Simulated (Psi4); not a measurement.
# H2O3 (SMILES OOO) at wB97X-V/cc-pVTZ

Aim: the energy change on altering one bond length of H2O3 at wB97X-V/cc-pVTZ, from 2 runs. 

The results are computed with Psi4 1.11.

### 1 The molecule

The species is H2O3 (5 atoms), meant as a singlet with charge 0. As SMILES, `OOO`. Geometry: relaxed at PBE0-D4/def2-TZVP. This is one conformer, not always the lowest.

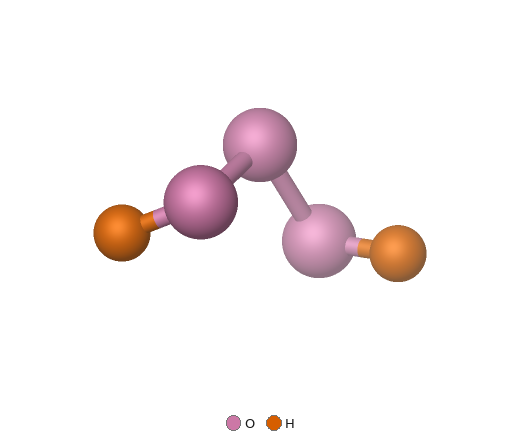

Viewed from a chosen angle; oxygen pink, hydrogen orange.

### 2 A single-point energy at wB97X-V/cc-pVTZ

h2o3.xyz

```xyz
5
H2O3
O     -0.181130     1.089000    -0.266140
O      0.631550    -0.044720    -0.410060
O      0.061330    -1.080520     0.343910
H     -0.888310     0.920970    -0.906370
H      0.376540    -0.884730     1.238650
```

job.py

```python
import psi4

psi4.set_memory(2200000000)
psi4.set_num_threads(1)
psi4.core.set_output_file('psi4.out', False)

with open('h2o3.xyz') as f:
    atoms = ''.join(f.readlines()[2:])
geom = psi4.geometry('0 1\n' + atoms + 'symmetry c1')

options = {'basis': 'cc-pVTZ', 'reference': 'rks', 'puream': True, 'e_convergence': 1e-09, 'd_convergence': 1e-08, 'scf_type': 'pk', 'dft_radial_points': 99, 'dft_spherical_points': 590}
psi4.set_options(options)

e = psi4.energy("wb97x-v")
print(f'total energy {e:.8f} hartree = {e * 27.211386:.5f} eV')
```

Run with:

```sh
python job.py
```

psi4.out:

```text
[...]
  Running in c1 symmetry.
[...]
  Nuclear repulsion =   80.017886790618746
[...]
  Multiplicity = 1
[...]
  Nalpha       = 13
  Nbeta        = 13
[...]
    Number of basis functions: 118
[...]
   @RKS iter   1:  -226.59970305679346   -6.39509e-01   4.57656e-03 DIIS/ADIIS
[...]
   @RKS iter  12:  -226.70271060535669   -4.06430e-12   6.90766e-09 DIIS
[...]
    Orbital Energies [Eh]
    ---------------------
    Doubly Occupied:
       1A    -19.340934     2A    -19.285302     3A    -19.285298
       4A     -1.332662     5A     -1.167403     6A     -0.964507
       7A     -0.705572     8A     -0.613548     9A     -0.606115
      10A     -0.562814    11A     -0.438275    12A     -0.430615
      13A     -0.405168
[...]
  @RKS Final Energy:  -226.70271060535669
   => Energetics <=
    Nuclear Repulsion Energy =             80.0178867906187463
    One-Electron Energy =                -470.5955414796801506
    Two-Electron Energy =                 182.5102463531266608
    DFT Exchange-Correlation Energy =     -18.7422087808948312
    Empirical Dispersion Energy =           0.0000000000000000
    VV10 Nonlocal Energy =                  0.1069065114729205
    Total Energy =                       -226.7027106053566854
[...]
 Multipole Moments:
 ------------------------------------------------------------------------------------
     Multipole            Electronic (a.u.)      Nuclear  (a.u.)        Total (a.u.)
 ------------------------------------------------------------------------------------
 L = 1.  Multiply by 2.5417464519 to convert [e a0] to [Debye]
 Dipole X            :          0.4309521           -0.7671202           -0.3361681
 Dipole Y            :         -0.0305130            0.0543230            0.0238100
 Dipole Z            :         -0.2798177            0.4980865            0.2182688
 Magnitude           :                                                    0.4015186
[...]
```

The script printed:

```text
total energy -226.70271061 hartree = -6168.89497 eV
```

Run time: 2 min. Hardware: 1 thread of Intel Xeon Platinum 8259CL at 2.50GHz (Skylake/Cascade Lake), shared host; peak memory 0.88 GiB.

### 3 The distorted shape at the same level

job.inp

```
memory 2.2 GB

molecule mol {
  0 1
  O     -0.095584     1.244393    -0.379252
  O      0.717096     0.110673    -0.523172
  O      0.061330    -1.080520     0.343910
  H     -0.802764     1.076363    -1.019482
  H      0.376540    -0.884730     1.238650
  symmetry c1
}

set basis cc-pVTZ
set puream true
set e_convergence 1e-09
set d_convergence 1e-08
set scf_type pk
set dft_radial_points 99
set dft_spherical_points 590

e = energy("wb97x-v")
```

Run with:

```sh
psi4 -i job.inp -o job.out -n 1
```

job.out:

```text
[...]
  Running in c1 symmetry.
[...]
  Nuclear repulsion =   75.398031100954853
[...]
  Multiplicity = 1
[...]
  Nalpha       = 13
  Nbeta        = 13
[...]
    Number of basis functions: 118
[...]
   @RKS iter   1:  -226.57265191306718   -8.92733e-01   4.76951e-03 ADIIS/DIIS
[...]
   @RKS iter  13:  -226.68681785268134   -2.65459e-11   7.42602e-09 DIIS
[...]
    Orbital Energies [Eh]
    ---------------------
    Doubly Occupied:
       1A    -19.351053     2A    -19.303342     3A    -19.276813
       4A     -1.296419     5A     -1.139987     6A     -0.984356
       7A     -0.680222     8A     -0.601048     9A     -0.588276
      10A     -0.555574    11A     -0.438331    12A     -0.429893
      13A     -0.420202
[...]
  @RKS Final Energy:  -226.68681785268134
   => Energetics <=
    Nuclear Repulsion Energy =             75.3980311009548529
    One-Electron Energy =                -461.5135651204912506
    Two-Electron Energy =                 177.9923884267137453
    DFT Exchange-Correlation Energy =     -18.6710036782176516
    Empirical Dispersion Energy =           0.0000000000000000
    VV10 Nonlocal Energy =                  0.1073314183589919
    Total Energy =                       -226.6868178526813438
[...]
 Multipole Moments:
 ------------------------------------------------------------------------------------
     Multipole            Electronic (a.u.)      Nuclear  (a.u.)        Total (a.u.)
 ------------------------------------------------------------------------------------
 L = 1.  Multiply by 2.5417464519 to convert [e a0] to [Debye]
 Dipole X            :          0.4300666           -0.7927665           -0.3626999
 Dipole Y            :          0.1746958            0.0077368            0.1824326
 Dipole Z            :         -0.3755595            0.5319970            0.1564375
 Magnitude           :                                                    0.4350926
[...]
```

It took 2 min on 1 thread of Intel Xeon Platinum 8259CL at 2.50GHz (Skylake/Cascade Lake), shared host; peak memory 0.89 GiB.

### 4 Summary of results

At wB97X-V/cc-pVTZ:

```
                                                         quantity          value
                                        first shape: total energy  -226.70271 Eh
                                       first shape: dipole moment         1.02 D
                                         first shape: HOMO energy      -11.03 eV
                                         first shape: LUMO energy        2.97 eV
                                       first shape: HOMO–LUMO gap       13.99 eV
                                    distorted shape: total energy  -226.68682 Eh
                                   distorted shape: dipole moment         1.11 D
                                     distorted shape: HOMO energy      -11.43 eV
                                     distorted shape: LUMO energy        0.67 eV
                                   distorted shape: HOMO–LUMO gap       12.10 eV
energy change with the O2–O3 bond stretched from 1.402 to 1.613 Å       0.432 eV
```

With the O2–O3 bond stretched from 1.402 to 1.613 Å the energy rises by 0.43 eV (41.7 kJ/mol). The first shape isn't relaxed at this level, so the change isn't measured from a minimum.
